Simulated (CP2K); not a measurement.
# Vinylketene: bond lengths and angles

Vinylketene (C₄H₄O), its geometry optimised with PBE in CP2K. Hydrogen atoms carry no label.

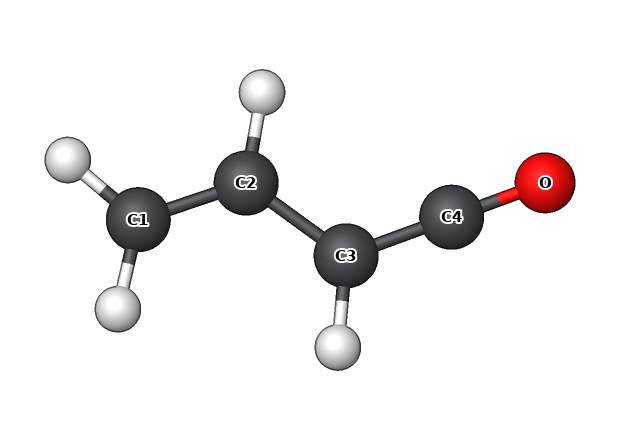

All atoms other than hydrogen lie in one plane, to within 0.01 Å. Among the bonds without hydrogen the shortest is a C–O bond with 1.176 Å, the longest a C–C bond with 1.456 Å. As a rule a carbon–carbon single bond measures about 1.54 Å, a double bond 1.34 Å and a triple bond 1.20 Å, so the lengths tell the bonds apart.

| bond | length (Å) |
| --- | --- |
| C1–C2 | 1.346 |
| C2–C3 | 1.456 |
| C3–C4 | 1.327 |
| C4–O | 1.176 |

| angle | degrees |
| --- | --- |
| C1–C2–C3 | 124.8 |
| C2–C3–C4 | 123.4 |
| C3–C4–O | 179.9 |

The run (CP2K, relaxation, PBE, C4H4O, 9 atoms, basis TZV2P-MOLOPT) took 3.4 min on 2 threads of Arm Neoverse V1, shared host.
